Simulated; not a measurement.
# HgTe: crystal structure

HgTe in the orthorhombic space group Pnnm, with a = 7.201 Å, b = 8.416 Å and c = 4.395 Å. This is the relaxed structure, by PBE.

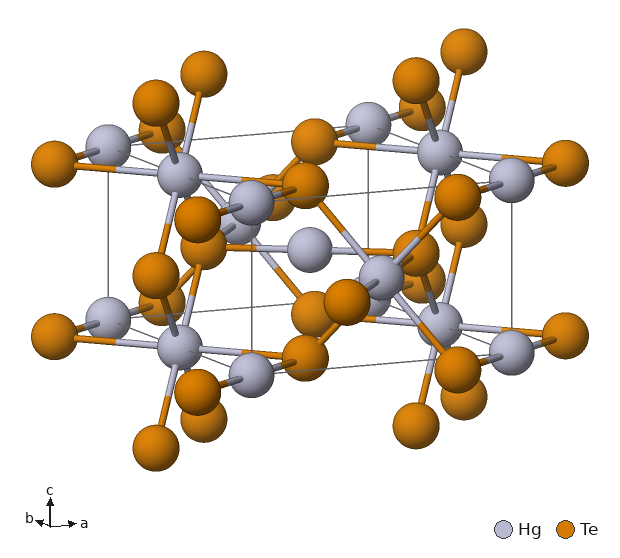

The frame is the conventional cell. Atoms beyond the cell are drawn where they complete the neighbours of those inside.

Of the 4 Hg atoms in the cell, 2 have six Te neighbours, four at 3.02 Å and two at 3.47 Å, at the corners of a distorted octahedron. The other 2 have two Te neighbours, 2.70 Å away, in a straight line. Each Te is bound to four Hg. Taken together, the bonds run through the whole crystal in three dimensions.

With 4 formula units in a cell of 266.4 Å³ the density is 8.18 g/cm³. This arrangement was built for the calculation; it isn't taken from a measured crystal.

Measured cost: 63 s on 4 threads of AMD EPYC 9R45 (Zen 5), shared host (cell relaxation, PBE, HgTe, 8 atoms, k-mesh 8×4×4, cutoff 420 eV).
